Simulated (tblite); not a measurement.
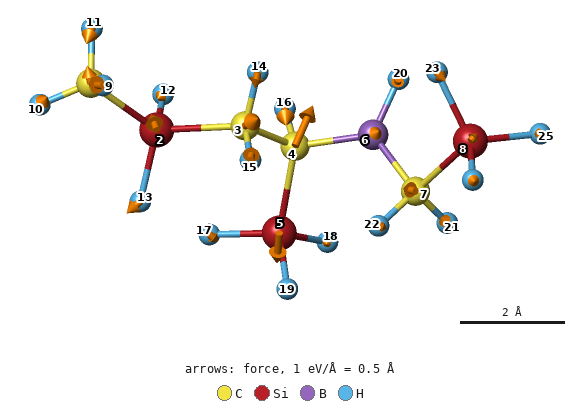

Starting geometry of C4H17BSi3 with the computed forces as orange arrows. Style: ball-and-stick. Shown from a free direction.

Method: GFN2-xTB geometry optimisation, gas phase (tblite 0.8.0). 

Question: Is this structure relaxed? If not, where do the atoms go?

Answer: It isn't relaxed: the largest force vector, on a C atom, is 1.91 eV/Å. The final displacements have little in common with the starting forces (cosine between the two patterns 0.13). The atom that moves furthest after the best rigid fit is an H atom (1.79 Å). By element the largest moves are H 1.79 Å, Si 0.95 Å, C 0.71 Å, B 0.67 Å. Among the contacts that change: Si–Si 3.276 → 3.702 Å, C–Si 1.842 → 1.919 Å, C–H 1.144 → 1.095 Å, C–Si 1.859 → 1.902 Å. Among the angles between lasting bonds that change: Si–C–C 106.5° → 115.8°, Si–C–B 112.2° → 104.2°, H–C–H 113.7° → 107.5°. Among other motions, groups turn about B–C by about 60°, B–C by about 50°, C–Si by about 35°. After 207 geometry steps the energy has fallen by 0.949 eV.

Cost: the GFN2-xTB geometry optimisation behind this (25 atoms in its input) took 3.8 s on one thread of Arm Neoverse N1, with a peak memory of 0.18 GiB. The host was shared with other jobs.
